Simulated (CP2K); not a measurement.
# Core excitations of borylethylene

Where do the core excitations of borylethylene lie (C K and B K edges), and which settings decide that?

Calculated with CP2K 2026.2; linear-response TDDFT with core-valence separation, all-electron GAPW.

**1. Set-up**

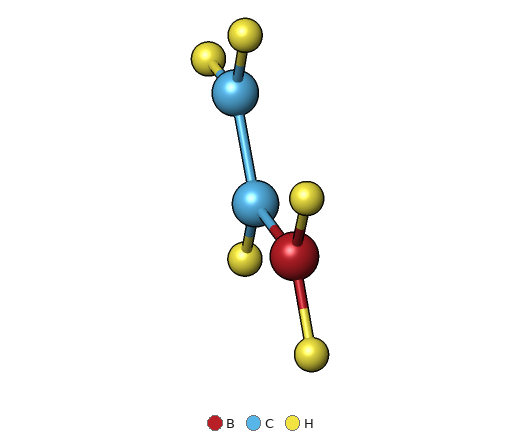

The cell as given, from a free direction (boron red, carbon blue, hydrogen yellow).

Bond lengths: B1–C2 1.567 Å, C2–C3 1.335 Å, B1–H4 1.181 Å, B1–H5 1.182 Å, C2–H6 1.085 Å, C3–H7 1.087 Å, C3–H8 1.085 Å. Angles: B1–C2–C3 121.5°, B1–C2–H6 118.8°, C3–C2–H6 119.7°, C2–B1–H4 119.8°, C2–B1–H5 120.7°, H4–B1–H5 119.5°, C2–C3–H7 121.4°, C2–C3–H8 119.9°, H7–C3–H8 118.7°.

**2. Relaxing the start structure**

The start structure is a rough guess, built from the bonding pattern.

run.inp reads:

```
&GLOBAL
  PROJECT mol
  RUN_TYPE GEO_OPT
  PRINT_LEVEL LOW
  PREFERRED_DIAG_LIBRARY SCALAPACK
&END GLOBAL
&MOTION
  &GEO_OPT
    OPTIMIZER BFGS
    MAX_ITER 60
    MAX_FORCE 6.0E-4
    MAX_DR 6.0E-3
    RMS_DR 3.0E-3
  &END GEO_OPT
&END MOTION
&FORCE_EVAL
  &DFT
    BASIS_SET_FILE_NAME BASIS_MOLOPT_UZH
    POTENTIAL_FILE_NAME POTENTIAL_UZH
    CHARGE 0
    &MGRID
      CUTOFF 320
      REL_CUTOFF 40
    &END MGRID
    &SCF
      EPS_SCF 1.0E-6
      MAX_SCF 60
    &END SCF
    &XC
      &XC_FUNCTIONAL PBE
      &END XC_FUNCTIONAL
    &END XC
  &END DFT
  &SUBSYS
    &CELL
      ABC 12 12 12
      PERIODIC XYZ
    &END CELL
    &TOPOLOGY
      &CENTER_COORDINATES
      &END CENTER_COORDINATES
    &END TOPOLOGY
    &COORD
      B     1.297800    0.042800    0.094500
      C    -0.168200   -0.508900    0.070500
      C    -1.212300    0.294400   -0.143200
      H     2.199900   -0.695200    0.286300
      H     1.512400    1.192400   -0.077600
      H    -0.330700   -1.569700    0.232100
      H    -1.082100    1.360400   -0.308200
      H    -2.216800   -0.116200   -0.154300
    &END COORD
    &KIND B
      BASIS_SET TZV2P-MOLOPT-PBE-GTH-q3
      POTENTIAL GTH-PBE-q3
    &END KIND
    &KIND C
      BASIS_SET TZV2P-MOLOPT-PBE-GTH-q4
      POTENTIAL GTH-PBE-q4
    &END KIND
    &KIND H
      BASIS_SET TZV2P-MOLOPT-PBE-GTH-q1
      POTENTIAL GTH-PBE-q1
    &END KIND
  &END SUBSYS
&END FORCE_EVAL
```

Command:

```console
OMP_NUM_THREADS=2 cp2k.psmp -i run.inp -o run.out
```

Numbers of over 12 decimals in the logs are rounded to 6 here.

Output:

```text
 [... set-up and first SCF ...]
    14 DIIS/Diag.  0.95E-06    1.6     0.00000070       -17.1126665596 -3.51E-12
  *** SCF run converged in    14 steps ***
  Electronic density on regular grids:        -16.0000000000       -0.0000000000
  Core density on regular grids:               15.9999999984       -0.0000000016
  Total charge density on r-space grids:       -0.0000000017
  Total charge density g-space grids:          -0.0000000017
  Overlap energy of the core charge distribution:               6.30921e-06
[...]
Total charge density on r-space grids:       -0.0000000017
  Total charge density g-space grids:          -0.0000000017
  Overlap energy of the core charge distribution:               4.62098e-06
  Self energy of the core charge distribution:                -39.749352
  Core Hamiltonian energy:                                     12.714506
  Hartree energy:                                              16.172435
  Exchange-correlation energy:                                 -6.251835
  Total energy:                                               -17.114240
 ENERGY| Total FORCE_EVAL ( QS ) energy [hartree]            -17.114240
```

It took 2.6 min on 2 threads of AMD EPYC 7B13 (Zen 3), shared host; peak memory 0.98 GiB.

The optimisation converged. Bond lengths (Å): B1–C2 1.536, C2–C3 1.352, B–H 1.199 to 1.200, C–H 1.093 to 1.095.

**3. C K edge, PBEh(45%), aug-cc-pVDZ**

One atom of each bonding pattern is excited: C2 (bonded to B, C and H) and C3 (bonded to C and 2 H).

run.inp reads:

```
&GLOBAL
  PROJECT mol
  RUN_TYPE ENERGY
  PRINT_LEVEL LOW
  PREFERRED_DIAG_LIBRARY SCALAPACK
&END GLOBAL
&FORCE_EVAL
  &DFT
    BASIS_SET_FILE_NAME EMSL_BASIS_SETS
    POTENTIAL_FILE_NAME POTENTIAL
    AUTO_BASIS RI_XAS MEDIUM
    CHARGE 0
    &MGRID
      CUTOFF 300
      REL_CUTOFF 50
      NGRIDS 5
    &END MGRID
    &QS
      METHOD GAPW
    &END QS
    &POISSON
      PERIODIC NONE
      PSOLVER WAVELET
    &END POISSON
    &SCF
      SCF_GUESS ATOMIC
      EPS_SCF 1.0E-07
      MAX_SCF 60
    &END SCF
    &XC
      &XC_FUNCTIONAL
        &HYB_GGA_XC_PBEH
          _BETA 0.45
        &END HYB_GGA_XC_PBEH
      &END XC_FUNCTIONAL
      &HF
        FRACTION 0.45
        &MEMORY
          MAX_MEMORY 4800
        &END MEMORY
      &END HF
    &END XC
    &XAS_TDP
      &DONOR_STATES
        DEFINE_EXCITED BY_INDEX
        ATOM_LIST 2 3
        STATE_TYPES 1s 1s
        N_SEARCH 3
        LOCALIZE
      &END DONOR_STATES
      TAMM_DANCOFF T
      N_EXCITED 30
      GRID C 150 200
      &KERNEL
        RI_REGION 3
        &XC_FUNCTIONAL
          &HYB_GGA_XC_PBEH
            _BETA 0.45
          &END HYB_GGA_XC_PBEH
        &END XC_FUNCTIONAL
        &EXACT_EXCHANGE
          FRACTION 0.45
        &END EXACT_EXCHANGE
      &END KERNEL
    &END XAS_TDP
    &LOCALIZE
    &END LOCALIZE
  &END DFT
  &SUBSYS
    &CELL
      ABC 13 13 13
      PERIODIC NONE
    &END CELL
    &TOPOLOGY
      &CENTER_COORDINATES
      &END CENTER_COORDINATES
    &END TOPOLOGY
    &COORD
      B     1.289571    0.026267    0.096199
      C    -0.143882   -0.526016    0.075362
      C    -1.201720    0.287226   -0.141085
      H     2.237595   -0.682312    0.286942
      H     1.458192    1.201068   -0.083553
      H    -0.350715   -1.589864    0.233522
      H    -1.055525    1.357617   -0.305216
      H    -2.233517   -0.073988   -0.162170
    &END COORD
    &KIND B
      BASIS_SET aug-cc-pVDZ
      POTENTIAL ALL
    &END KIND
    &KIND C
      BASIS_SET aug-cc-pVDZ
      POTENTIAL ALL
    &END KIND
    &KIND H
      BASIS_SET aug-cc-pVDZ
      POTENTIAL ALL
    &END KIND
  &END SUBSYS
&END FORCE_EVAL
```

Output:

```text
[banner, memory and clock lines left out]
 [... set-up lines ...]
 [... banner ...]
 TOTAL NUMBERS AND MAXIMUM NUMBERS
  Total number of            - Atomic kinds:                                   3
                             - Atoms:                                          8
                             - Shell sets:                                    49
                             - Shells:                                        52
                             - Primitive Cartesian functions:                 86
                             - Cartesian basis functions:                    120
                             - Spherical basis functions:                    114
  Maximum angular momentum of the orbital basis functions:                     2
 SCF PARAMETERS         Density guess:                                    ATOMIC
                        max_scf:                                              60
                        max_scf_history:                                       0
                        max_diis:                                              4
                        eps_scf:                                        1.00E-07
                        eps_scf_history:                                0.00E+00
                        eps_diis:                                       1.00E-01
                        eps_eigval:                                     1.00E-05
                        level_shift [a.u.]:                             0.000000
                        Mixing method:                           DIRECT_P_MIXING
                        No outer SCF
 Extrapolation method: initial_guess
 Number of electrons:                                                         22
 Number of occupied orbitals:                                                 11
 Number of molecular orbitals:                                                11
 Number of orbital functions:                                                114
 Number of independent orbital functions:                                    114
 SCF WAVEFUNCTION OPTIMIZATION
  Step     Update method      Time    Convergence         Total energy    Change
     1 P_Mix/Diag. 0.40E+00    7.1     0.60136139      -104.3585845917 -1.04E+02
     2 P_Mix/Diag. 0.40E+00    3.2     0.31777843      -104.0744448499  2.84E-01
     3 P_Mix/Diag. 0.40E+00    3.1     0.17836032      -103.9681559386  1.06E-01
     4 P_Mix/Diag. 0.40E+00    3.1     0.10318705      -103.9292708781  3.89E-02
     5 P_Mix/Diag. 0.40E+00    3.1     0.10007351      -103.9152583835  1.40E-02
     6 P_Mix/Diag. 0.40E+00    3.1     0.08373141      -103.9103295389  4.93E-03
     7 DIIS/Diag.  0.23E-02    3.1     0.09251028      -103.9086745076  1.66E-03
     8 DIIS/Diag.  0.20E-03    2.9     0.00040671      -103.9081686731  5.06E-04
     9 DIIS/Diag.  0.82E-04    2.9     0.00020265      -103.9081687817 -1.09E-07
    10 DIIS/Diag.  0.51E-04    3.0     0.00010688      -103.9081687865 -4.81E-09
    11 DIIS/Diag.  0.10E-04    2.9     0.00003192      -103.9081687895 -3.00E-09
    12 DIIS/Diag.  0.47E-05    3.0     0.00000440      -103.9081687897 -1.78E-10
    13 DIIS/Diag.  0.32E-05    3.0     0.00000166      -103.9081687897 -1.60E-11
    14 DIIS/Diag.  0.78E-06    3.0     0.00000042      -103.9081687897 -4.02E-12
    15 DIIS/Diag.  0.16E-06    3.0     0.00000016      -103.9081687897 -4.83E-13
    16 DIIS/Diag.  0.49E-07    3.0     0.00000003      -103.9081687897  0.00E+00
  *** SCF run converged in    16 steps ***
  Electronic density on regular grids:        -16.3984117368        5.6015882632
  Core density on regular grids:               22.0000000000       -0.0000000000
  Hard and soft densities (Lebedev):         -106.8891105886     -101.2875218879
  Total Rho_soft + Rho1_hard - Rho1_soft      -22.0000004375
  Total charge density (r-space):              -0.0000004375
  Total Rho_soft + Rho0_soft (g-space):        -0.0000004870
  Overlap energy of the core charge distribution:               1.6674e-05
  Self energy of the core charge distribution:                -81.530201
  Core Hamiltonian energy:                                    -18.814709
  Hartree energy:                                              34.406882
  Exchange-correlation energy:                                 -3.824495
  Hartree-Fock Exchange energy:                                -7.189515
  GAPW| Exc from hard and soft atomic rho1:                    -5.576582
  GAPW| local Eh = 1 center integrals:                        -21.379567
  Total energy:                                              -103.908169
  !===========================================================================!
  !                              XAS TDP                                      !
  !    Starting TDDFPT driven X-rays absorption spectroscopy calculations     !
  !===========================================================================!
  # Create and initialize the XAS_TDP environment
 LOCALIZE| The spread relative to a set of orbitals is computed
 LOCALIZE| Orbitals to be localized: Those with index between          1 and        3
 LOCALIZE| Spread defined by the Berry phase operator
 LOCALIZE| Optimal unitary transformation generated by Jacobi algorithm
  XAS_TDP| Reference calculation: Restricted Closed-Shell Kohn-Sham
  XAS_TDP| Tamm-Dancoff Approximation (TDA): On
  XAS_TDP| Transition Dipole Representation: VELOCITY
  XAS_TDP| EPS_PGF_XAS: 1.0E-05 (= EPS_PGF_ORB)
  XAS_TDP| EPS_FILTER: 1.0E-10
  XAS_TDP| Radial Grid(s) Info: Kind,  na,  nr
                                   C, 150, 200
  XAS_TDP| RI Region's Radius:  3.00 Ang
  XAS_TDP| XC Kernel Functional(s) used for the kernel:
 [... set-up lines ...]
  XAS_TDP| Exact Exchange Kernel: Yes
  EXACT_EXCHANGE| Scale: 0.450
  EXACT_EXCHANGE| Potential : Coulomb
  EXACT_EXCHANGE| EPS_SCREENING: 1.0E-08
  XAS_TDP| Overlap matrix occupation:  1.00
  # Localizing core orbitals for better identification
    Spread Functional     sum_in -w_i ln(|z_in|^2)    sum_in w_i(1-|z_in|^2)
                          sum_in w_i(1-|z_in|^2)/n
    Initial Spread (Berry) :                 0.3448103340        0.3443631626
                                             0.1147877209
    Localization by iterative Jacobi rotation
    Localization  for spin   1 converged in      1 iterations
    Spread Functional     sum_in -w_i ln(|z_in|^2)    sum_in w_i(1-|z_in|^2)
                          sum_in w_i(1-|z_in|^2)/n
    Total Spread (Berry) :                   0.3425499434        0.3421076611
                                             0.1140358870
  # Diagonalize localized MOs wrt the KS matrix in the subspace of each excited
    atom for better donor state identification.
  # Assign the relevant subset of the    3  lowest energy MOs to excited atoms
                    Associated    Associated        Distance to   MO spread (Ang^2)
  Spin  MO index    atom index     atom kind    MO center (Ang)   -w_i ln(|z_ij|^2)
     1         1             3             C          1.783E-05           2.756E-02
     1         2             2             C          6.398E-05           2.757E-02
  # Integrating the xc kernel on the atomic grids ...
      Excited atom, natoms in RI_REGION:
                 2                    8
                 3                    7
  # Computing the RI 3-center Coulomb integrals ...
  # Computing the RI 3-center Exchange integrals for batch    1(/   1) of 2 atoms of kind: C
  # Start of calculations for donor state of type 1s for atom   2 of kind C
    The following localized MO(s) have been associated with the donor state(s)
    based on the overlap with the components of a minimal STO basis:
                                             Spin   MO index     overlap(sum)
                                                1          2          0.98923
    The next best overlap for spin 1 is 0.00000 for MO with index    1
    Mulliken population analysis retricted to the associated MO(s) yields:
                                                  Spin  MO index     charge
                                                     1         2      0.989
    Calculations done:
    First singlet XAS excitation energy (eV):                279.891392
  # Start of calculations for donor state of type 1s for atom   3 of kind C
    The following localized MO(s) have been associated with the donor state(s)
    based on the overlap with the components of a minimal STO basis:
                                             Spin   MO index     overlap(sum)
                                                1          1          0.98937
    The next best overlap for spin 1 is 0.00000 for MO with index    1
    Mulliken population analysis retricted to the associated MO(s) yields:
                                                  Spin  MO index     charge
                                                     1         1      0.989
    Calculations done:
    First singlet XAS excitation energy (eV):                279.951682
  !===========================================================================!
  !     End of TDDFPT driven X-rays absorption spectroscopy calculations      !
  !===========================================================================!
 ENERGY| Total FORCE_EVAL ( QS ) energy [hartree]           -103.908169
```

Run time: 62 s. Hardware: 2 threads; peak memory 1.3 GiB.

114 basis functions. The leading line of an atom is its first one with 35 % of the strongest within 2.5 eV of its lowest line over the strength cut. The first lines with a strength over 0.0015, states within 0.01 eV together:

```
                     atom  energy (eV)  states  strength, one atom
C2 (bonded to B, C and H)       279.89       1              0.0264
                                282.60       1              0.0313
                                283.85       1              0.0101
                                284.66       1              0.0017
                                285.77       1              0.0025
                                285.89       1              0.0032
                                286.48       1              0.0060
 C3 (bonded to C and 2 H)       279.95       1              0.0549
                                284.71       1              0.0076
                                285.25       1              0.0181
                                286.00       1              0.0029
                                286.45       1              0.0088
                                286.61       1              0.0016
                                287.05       1              0.0034
```

On this uncorrected scale the thresholds (GW2X ionisation energy less its shift, from the run below) lie at C2 285.7 and C3 286.7 eV; lines above them are discretised continuum.

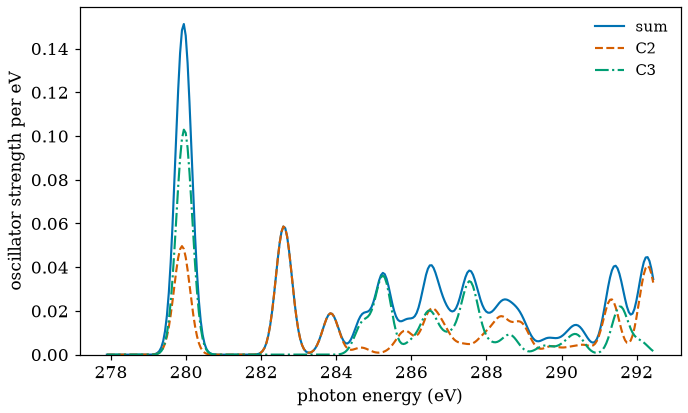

The C K spectrum of all atoms, Gaussian full width 0.5 eV.

**4. GW2X correction, C K edge**

Changed: GW2X switched on. The orbitals of the earlier run with this functional and basis are copied in, so most of the SCF is skipped.

run.inp: that of step 3 with these lines changed.

```diff
@@ -25,3 +25,3 @@
     &SCF
-      SCF_GUESS ATOMIC
+      SCF_GUESS RESTART
       EPS_SCF 1.0E-07
@@ -64,2 +64,4 @@
       &END KERNEL
+      &GW2X
+      &END GW2X
     &END XAS_TDP
```

Output:

```text
 [... SCF ...]
 Total energy:                                              -103.908169
 [...]
  # Start of calculations for donor state of type 1s for atom   2 of kind C
    The following localized MO(s) have been associated with the donor state(s)
    based on the overlap with the components of a minimal STO basis:
                                             Spin   MO index     overlap(sum)
                                                1          2          0.98923
    The next best overlap for spin 1 is 0.00000 for MO with index    1
    Mulliken population analysis retricted to the associated MO(s) yields:
                                                  Spin  MO index     charge
                                                     1         2      0.989
    - GW2X correction for donor MO with spin  1 and MO index    2:
                             iteration                convergence (eV)
                                     1                       11.140124
                                     2                        1.822613
                                     3                        0.020363
                                     4                        0.000002
      Final GW2X shift for this donor MO (eV):   6.125196
    Calculations done:
    First singlet XAS excitation energy (eV):                286.016586
    Ionization potentials for XPS (GW2X):                    291.816480
  # Start of calculations for donor state of type 1s for atom   3 of kind C
    The following localized MO(s) have been associated with the donor state(s)
    based on the overlap with the components of a minimal STO basis:
                                             Spin   MO index     overlap(sum)
                                                1          1          0.98937
    The next best overlap for spin 1 is 0.00000 for MO with index    1
    Mulliken population analysis retricted to the associated MO(s) yields:
                                                  Spin  MO index     charge
                                                     1         1      0.989
    - GW2X correction for donor MO with spin  1 and MO index    1:
                             iteration                convergence (eV)
                                     1                       10.808628
                                     2                        2.130443
                                     3                        0.031237
                                     4                        0.000006
      Final GW2X shift for this donor MO (eV):   6.137383
    Calculations done:
    First singlet XAS excitation energy (eV):                286.089065
    Ionization potentials for XPS (GW2X):                    292.844187
  !===========================================================================!
  !     End of TDDFPT driven X-rays absorption spectroscopy calculations      !
  !===========================================================================!
 ENERGY| Total FORCE_EVAL ( QS ) energy [hartree]           -103.294277
```

Wall time 19 s (2 threads); peak memory 1.3 GiB; 30 s of CPU time.

The closing ENERGY line (-103.294 Ha) differs from the SCF total energy (-103.908 Ha); it is printed after the GW2X step and isn't used here.

Against PBEh(45%) in aug-cc-pVDZ, the leading lines move by +6.13 eV (C2, to 286.02) and +6.14 eV (C3, to 286.09).

```
atom  GW2X shift (eV)  core ionisation energy (eV)  leading line (eV)  term value (eV)
  C2             6.13                       291.82             286.02             5.80
  C3             6.14                       292.84             286.09             6.75
```

(Continued in part 2 of 2.)

[Banner, clock and machine lines of the logs are left out without a mark of their own.]

[Logs are printed without paths, hosts, clocks, repeated set-up lines and the standing remarks that a program may print on its own settings, such as how far it seeks lower states.]

[Hosts, paths, dates, database ids (printed as entryN), source tags and the programs' standing remarks are cut or masked in the printed files.]
